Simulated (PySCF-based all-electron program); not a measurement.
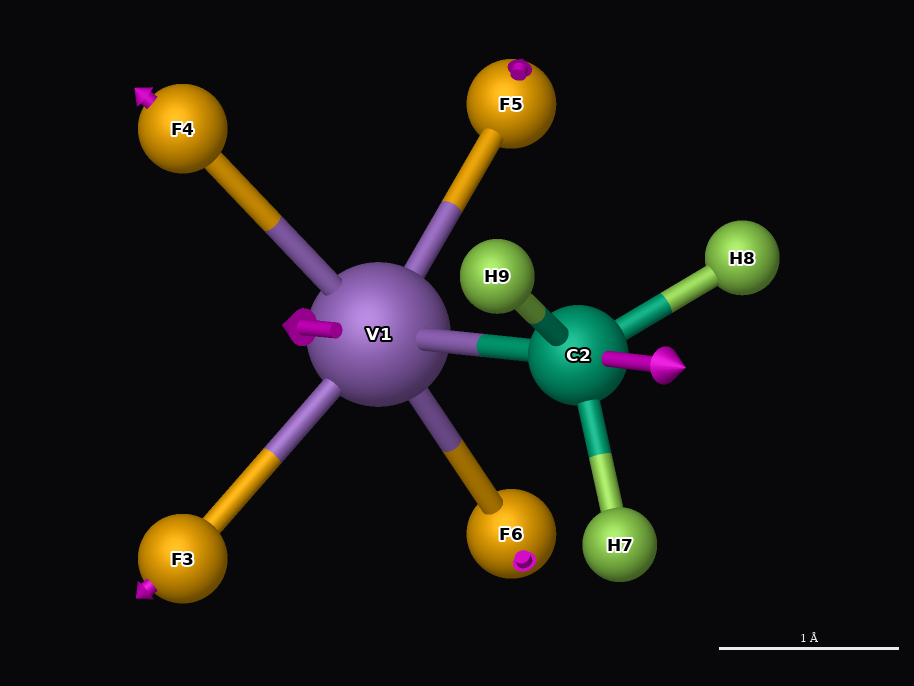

Arrows show the forces on the atoms, 0.1 Å of arrow for 1 eV/Å; forces under a tenth of the largest aren't drawn. Charge 0, singlet. Level of theory: PBE, all-electron, scalar-relativistic (Koelling-Harmon), large uncontracted Gaussian sets (PySCF-based all-electron program).

Q: On which atom is the force largest, and how large is it?

A: On C2: 6.77 eV/Å.

Q: Which bond do the forces act along most?

A: V1–C2, now 1.726 Å: the forces push its atoms apart, so a first step downhill lengthens it.

List the force components in the frame of the picture (x right, y up, z towards the viewer), in eV/Å.

| atom | Fx | Fy | Fz |
| --- | --- | --- | --- |
| V1 | −3.05 | 0.29 | −3.56 |
| C2 | 4.39 | −0.51 | 5.13 |
| F3 | −0.91 | −0.78 | 0.11 |
| F4 | −0.99 | 0.84 | 0.14 |
| F5 | 0.22 | 0.93 | −0.89 |
| F6 | 0.32 | −0.69 | −0.94 |
| H7 | −0.01 | 0.03 | −0.01 |
| H8 | −0.03 | −0.06 | 0.04 |
| H9 | 0.05 | −0.05 | −0.03 |
